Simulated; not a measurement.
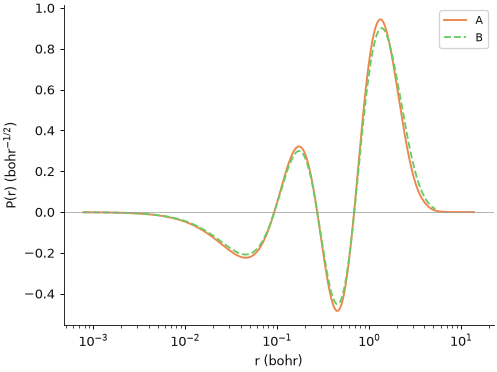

Tb⁺ (Z = 65, 64 electrons) was computed in two configurations: [Xe] 4f10; [Xe] 4f8 6s1 6p1. Level of theory: scalar-relativistic Kohn-Sham, SCAN, spin-unpolarised, spherical densities, finite nucleus. Computed with the in-house radial solver.

The plot shows P(r) = r R(r) of the 5p orbital in both runs (large components where relativistic).

Which curve belongs to which run?

Answer. A is [Xe] 4f8 6s1 6p1 (⟨r⟩ = 1.51 bohr, eigenvalue −38.4 eV); B is [Xe] 4f10 (⟨r⟩ = 1.61 bohr, eigenvalue −27.5 eV). The orbital is smaller where the other electrons screen the nucleus less.

Cost: of two timed runs behind this, the shorter took 0.14 s of wall time and the longer 0.15 s, on one thread (processor not recorded).
